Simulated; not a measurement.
**PSi: test of scalar relativity in Python**

Wanted for PSi: a test of scalar relativity.

All numbers are computed with the Python package of the program. The levels of theory stand in the script.

### Step 1. The structure

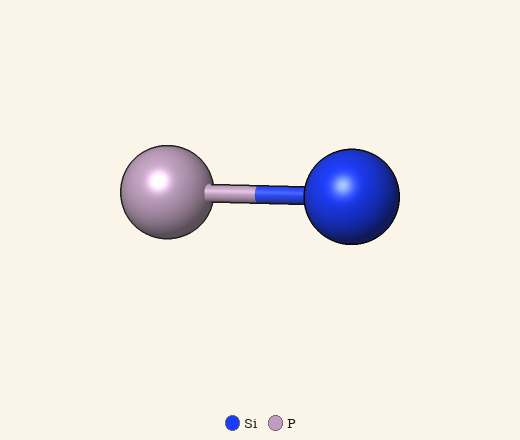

The structure that the script starts from, seen from a chosen angle (silicon blue, phosphorus pink).

No structure file is read: the coordinates are typed or built in the script.

### Step 2. The script

File psi_x2c.py:

```python
"""PSi with and without the spin-free two-component Hamiltonian."""

import dft
import numpy as np

FUNCTIONAL = "pbe"
DISPERSION = "d4"


def main() -> None:
    geometry = (
        dft.Crystal.molecule()
        .atom("Si", (0.0, 0.0, 0.0))
        .atom("P", (0.0, 0.0, 2.18))
    )

    calculation = geometry.calculation()
    calculation = calculation.functional(FUNCTIONAL, dispersion=DISPERSION).spin("collinear", total=1)
    calculation = calculation.forces()
    # a set contracted for a scalar-relativistic Hamiltonian goes with the relativistic run
    sets = {"none": "cc-pVTZ", "scalar": "cc-pVTZ-DK"}
    found = {kind: calculation.basis(gaussian=basis).pseudopotentials(relativity=kind).run(threads=1).report for kind, basis in sets.items()}
    for kind, each in found.items():
        dipole = 4.803205 * np.linalg.norm(each["charge_distribution"]["dipole_moment_e_ang"])
        print(f"{kind:7s} E = {each['free_energy_ev']:.4f} eV  dipole {dipole:.3f} D  largest force component {np.abs(each['forces_ev_ang']).max():.4f} eV/A")
    print(f"relativity lowers the total energy by {found['none']['free_energy_ev'] - found['scalar']['free_energy_ev']:.3f} eV")


if __name__ == "__main__":
    main()
```

### Step 3. Launch

Started as:

```
$ python psi_x2c.py
```

Log:

```text
none    E = -17156.1931 eV  dipole 0.978 D  largest force component 1.2988 eV/A
scalar  E = -17195.2292 eV  dipole 0.979 D  largest force component 1.2939 eV/A
relativity lowers the total energy by 39.036 eV
```

Wall time 9.6 s (1 thread of Arm Neoverse V1, shared host); peak memory 0.2 GiB.

### Step 4. Run by run

From the records of these 2 runs:

```csv
run,basis,relativity,energy (eV),<S²>,SCF cycles,CPU time (s)
1,cc-pVTZ,none,-17156.1931,0.76,69,4.6
2,cc-pVTZ-DK,scalar,-17195.2292,0.76,69,4.5
```

### Step 5. Outcome

```
                                 quantity      value
relativistic lowering of the total energy  39.036 eV
                            runs compared          2
```

The total moves by -39.0 eV, nearly all in the cores, and the dipole from 0.98 to 0.98 D. Reading the output:
- The geometry is a force-field or estimated start, not a minimum of this method. The basis set changes with the Hamiltonian (a set recontracted for scalar relativity), and most of the change in the total lies in the cores.
- The run takes the species as open-shell (spin multiplicity 2), which needn't be its ground state.
- The spin state was assumed, and another may lie lower.
